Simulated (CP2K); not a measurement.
# CH7BClP (SMILES [PH3+][BH2-]CCl): PM6

What is the energy difference between two shapes of CH7BClP at PM6? 

Program for the calculation: CP2K 2026.2.

### 1 The system as given

CH7BClP has 11 atoms, charge 0, and is taken as a singlet. SMILES: `[PH3+][BH2-]CCl`. The coordinates come from a GFN2-xTB relaxation. This is one conformer, not always the lowest.

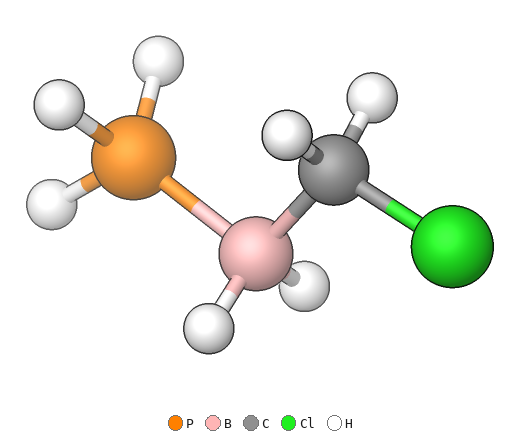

The structure, seen from a chosen angle (phosphorus orange, boron pink, carbon grey, chlorine green, hydrogen white).

### 2 A single-point energy at PM6

Input file molecule.xyz:

```xyz
11

P     -0.151100     1.454280    -0.161140
B     -0.622540    -0.320440     0.430420
C      0.574570    -1.286990    -0.124000
Cl     0.289120    -2.990390     0.345470
H     -0.977530     2.513960     0.161230
H      1.044280     2.025270     0.240890
H     -0.021940     1.727150    -1.512620
H     -0.666080    -0.244380     1.617690
H     -1.682280    -0.535350    -0.066690
H      0.655310    -1.302170    -1.213630
H      1.558190    -1.040940     0.282380
```

Input file calc.inp:

```
&GLOBAL
 PROJECT calc
 RUN_TYPE ENERGY
 PRINT_LEVEL MEDIUM
&END GLOBAL
&FORCE_EVAL
 METHOD Quickstep
 &DFT
  CHARGE 0
  MULTIPLICITY 1
  &QS
   METHOD PM6
   EPS_DEFAULT 1.0E-10
   &SE
    &COULOMB
     CUTOFF [angstrom] 50
     RC_RANGE [angstrom] 0
    &END COULOMB
    &EXCHANGE
     CUTOFF [angstrom] 50
     RC_RANGE [angstrom] 0
    &END EXCHANGE
   &END SE
  &END QS
  &POISSON
   PERIODIC NONE
   POISSON_SOLVER ANALYTIC
  &END POISSON
  # SCF settings
  &SCF
   SCF_GUESS ATOMIC
   EPS_SCF 1.0E-07
   MAX_SCF 80
   ADDED_MOS 4
   &DIAGONALIZATION
    ALGORITHM STANDARD
   &END DIAGONALIZATION
   &MIXING
    METHOD DIRECT_P_MIXING
    ALPHA 0.4
   &END MIXING
  &END SCF
  # extra output
  &PRINT
   &MOMENTS
    PERIODIC F
    REFERENCE COM
    MAX_MOMENT 1
   &END MOMENTS
   &MO ON
    ENERGIES T
    OCCUPATION_NUMBERS T
    NDIGITS 6
    &EACH
     QS_SCF 0
    &END EACH
    ADD_LAST NUMERIC
   &END MO
   &HIRSHFELD OFF
   &END HIRSHFELD
  &END PRINT
 &END DFT
 &SUBSYS
  &CELL
   ABC [angstrom] 13.2 15.5 13.1
   PERIODIC NONE
  &END CELL
  &TOPOLOGY
   COORD_FILE_NAME molecule.xyz
   COORD_FILE_FORMAT XYZ
   &CENTER_COORDINATES
   &END CENTER_COORDINATES
  &END TOPOLOGY
 &END SUBSYS
&END FORCE_EVAL
```

Run with:

```
OMP_NUM_THREADS=1 cp2k.psmp -i calc.inp > calc.out 2>&1
```

The program printed:

```text
CP2K| version string:                                       CP2K version 2026.2
[...]
 GLOBAL| Method name                                                        CP2K
[...]
 GLOBAL| Run type                                                         ENERGY
[...]
                             - Atoms:                                         11
[...]
                             - Spherical basis functions:                     33
[...]
 Number of electrons:                                                         26
[...]
     1 P_Mix/Diag. 0.40E+00    0.0     0.86810594       -18.7751939221 -1.88E+01
[...]
    19 DIIS/Diag.  0.84E-07    0.0     0.00000005       -24.5995534060 -4.26E-14
  *** SCF run converged in    19 steps ***
  Core-core repulsion energy [eV]:                           1480.52493205556152
  Core Hamiltonian energy [eV]:                             -1035.36304680616786
  Two-electron integral energy [eV]:                        -2229.09955135876271
  Electronic energy [eV]:                                   -2149.91282248554944
  Total energy [eV]:                                         -669.38789042998781
  Atomic reference energy [eV]:                               669.68892370593403
  Heat of formation [kcal/mol]:                                 6.94199280896485
[...]
 SE_DIPOLE| Moment [Debye]         -1.44304117      -7.93553411       2.24569054
 SE_DIPOLE| Derivative [a.u.]       0.00000000       0.00000000       0.00000000
 ENERGY| Total FORCE_EVAL ( QS ) energy [hartree]            -24.599553405980338
[...]
```

It took 0.44 s on 1 thread of Arm Neoverse N1, shared host; peak memory 0.14 GiB.

### 3 The distorted shape

Input file molecule.xyz:

```xyz
11

P     -0.275992     1.385860    -0.190621
B     -0.459442    -0.309586     0.431131
C      0.634675    -1.330942     0.045633
Cl     0.318413    -3.120024     0.431907
H     -1.030147     2.402276     0.233814
H      1.082738     1.977835     0.079484
H     -0.227532     1.754155    -1.455231
H     -0.661894    -0.260536     1.527867
H     -1.496033    -0.608296    -0.149261
H      0.679248    -1.260603    -1.231468
H      1.633229    -1.085404     0.359074
```

Input file molecule.inp:

```
&GLOBAL
 PROJECT_NAME molecule
 RUN_TYPE ENERGY
 PRINT_LEVEL MEDIUM
&END GLOBAL
&FORCE_EVAL
 METHOD Quickstep
 &DFT
  CHARGE 0
  MULTIPLICITY 1
  &QS
   METHOD PM6
   EPS_DEFAULT 1.0E-10
   &SE
    &COULOMB
     CUTOFF [angstrom] 50
     RC_RANGE [angstrom] 0
    &END COULOMB
    &EXCHANGE
     CUTOFF [angstrom] 50
     RC_RANGE [angstrom] 0
    &END EXCHANGE
   &END SE
  &END QS
  &POISSON
   PERIODIC NONE
   POISSON_SOLVER ANALYTIC
  &END POISSON
  &SCF
   SCF_GUESS ATOMIC
   EPS_SCF 1.0E-07
   MAX_SCF 80
   ADDED_MOS 4
   &DIAGONALIZATION
    ALGORITHM STANDARD
   &END DIAGONALIZATION
   &MIXING
    METHOD DIRECT_P_MIXING
    ALPHA 0.4
   &END MIXING
  &END SCF
  &PRINT
   &MOMENTS
    PERIODIC F
    REFERENCE COM
    MAX_MOMENT 1
   &END MOMENTS
   &MO ON
    ENERGIES T
    OCCUPATION_NUMBERS T
    NDIGITS 6
    &EACH
     QS_SCF 0
    &END EACH
    ADD_LAST NUMERIC
   &END MO
   &HIRSHFELD OFF
   &END HIRSHFELD
  &END PRINT
 &END DFT
 &SUBSYS
  &CELL
   ABC [angstrom] 13.1 15.5 13
   PERIODIC NONE
  &END CELL
  &TOPOLOGY
   COORD_FILE_NAME molecule.xyz
   COORD_FILE_FORMAT XYZ
   &CENTER_COORDINATES
   &END CENTER_COORDINATES
  &END TOPOLOGY
 &END SUBSYS
&END FORCE_EVAL
```

Run with:

```
OMP_NUM_THREADS=1 cp2k.psmp -i molecule.inp -o molecule.out
```

The program printed:

```text
CP2K| version string:                                       CP2K version 2026.2
[...]
 GLOBAL| Method name                                                        CP2K
[...]
 GLOBAL| Run type                                                         ENERGY
[...]
                             - Atoms:                                         11
[...]
                             - Spherical basis functions:                     33
[...]
 Number of electrons:                                                         26
[...]
     1 P_Mix/Diag. 0.40E+00    0.0     0.85857234       -18.7392743255 -1.87E+01
[...]
    20 DIIS/Diag.  0.25E-07    0.0     0.00000010       -24.5388524741 -9.95E-14
  *** SCF run converged in    20 steps ***
  Core-core repulsion energy [eV]:                           1475.91490980810704
  Core Hamiltonian energy [eV]:                             -1031.75054916599902
  Two-electron integral energy [eV]:                        -2223.80098942773020
  Electronic energy [eV]:                                   -2143.65104387986366
  Total energy [eV]:                                         -667.73613407175696
  Atomic reference energy [eV]:                               669.68892370593403
  Heat of formation [kcal/mol]:                                45.03240233248575
[...]
 SE_DIPOLE| Moment [Debye]         -0.52123302      -8.21539670       2.72022393
 SE_DIPOLE| Derivative [a.u.]       0.00000000       0.00000000       0.00000000
 ENERGY| Total FORCE_EVAL ( QS ) energy [hartree]            -24.538852474085878
[...]
```

Run time: 0.44 s. Hardware: 1 thread of Arm Neoverse N1, shared host; peak memory 0.14 GiB.

### 4 Outcome

At PM6:

| quantity | value |
| --- | --- |
| first shape: total energy | -24.59955 Eh |
| first shape: dipole moment | 8.37 D |
| first shape: HOMO energy | -9.56 eV |
| first shape: LUMO energy | 1.27 eV |
| first shape: HOMO–LUMO gap | 10.84 eV |
| first shape: heat of formation | 6.9 kcal/mol |
| distorted shape: total energy | -24.53885 Eh |
| distorted shape: dipole moment | 8.67 D |
| distorted shape: HOMO energy | -9.62 eV |
| distorted shape: LUMO energy | 1.02 eV |
| distorted shape: HOMO–LUMO gap | 10.64 eV |
| distorted shape: heat of formation | 45.0 kcal/mol |
| energy change with the atoms displaced | 1.652 eV |

With the atoms displaced the energy rises by 1.65 eV (38 kcal/mol). The first shape isn't relaxed at this level, so the change isn't measured from a minimum.
